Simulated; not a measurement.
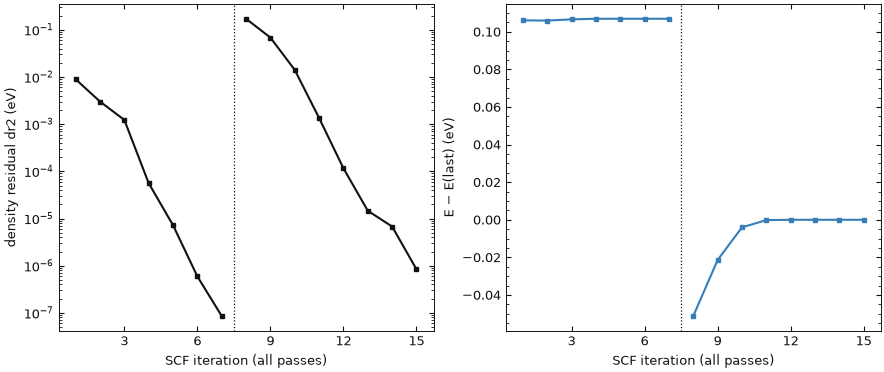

The plot shows the SCF iterations of a calculation: density residual dr2, Harris–Foulkes energy less its last value. Each stretch between dotted lines is the SCF of one geometry step of a relaxation. The starting density is a sum of atomic densities corrected by a trained network.

Program: an electronic-structure code.

```
crystal:
  lattice:
    - [-3.160141949, 3.2648732072, 3.1654538525]
    - [3.2063815762, -3.2823869092, 3.2292071817]
    - [3.2605286788, 3.3827736389, -3.1829675545]
  atoms:
    - { symbol: Rb, position: [0.0025503461, -0.0035591964, 0.0084254916] }
    - { symbol: Cu, position: [0.5115965557, 0.5122562074, 0.5176209088] }
    - { symbol: Cu, position: [0.9930717851, 0.0031219517, 0.5005324685] }
    - { symbol: Cu, position: [0.9886663529, 0.4964092435, -0.0150508319] }
    - { symbol: Cu, position: [0.4926380481, 0.9877504218, 1.0012421781] }
    - { symbol: As, position: [1.0172238303, 0.5017278337, 0.5091546365] }
    - { symbol: As, position: [0.4898494314, -0.010164028, 0.4944138181] }
    - { symbol: As, position: [0.5044036504, 0.5124575663, -0.0163386696] }
basis:
  ecutwfc: 420
kpoints:
  mp_grid: { grid: [6, 6, 6] }
hamiltonian:
  xc: pbe
scf:
  occupations: { method: gaussian, width: 0.2 }
  lower_state_search: "off"
output:
  forces: true
  stress: true
  eigenvalues: true
relax:
  adjacent_minimum: "off"
  f_tol: 0.025
  max_steps: 60
  cell: { stress_tol: 0.25 }
```

Run as:
```bash
dft run input.yaml --threads 1 --pin off --max-ram 2560MiB --backend cpu --events-out ev --progress --plain --runs-dir out
```

Q: How did this run end?

A: It did not finish: the time limit cut it off after 15 iterations in all. There are 2 passes, of 7 and 8 iterations. In pass 2, the residual is still falling at the last step (down to 8 × 10⁻⁷).

The PBE cell relaxation behind this (8 atoms in its input) was stopped at its time limit after 9.2 min of wall time on one thread of Arm Neoverse N1, with a peak memory of 1 GiB. The host was shared, and the program was a development build.
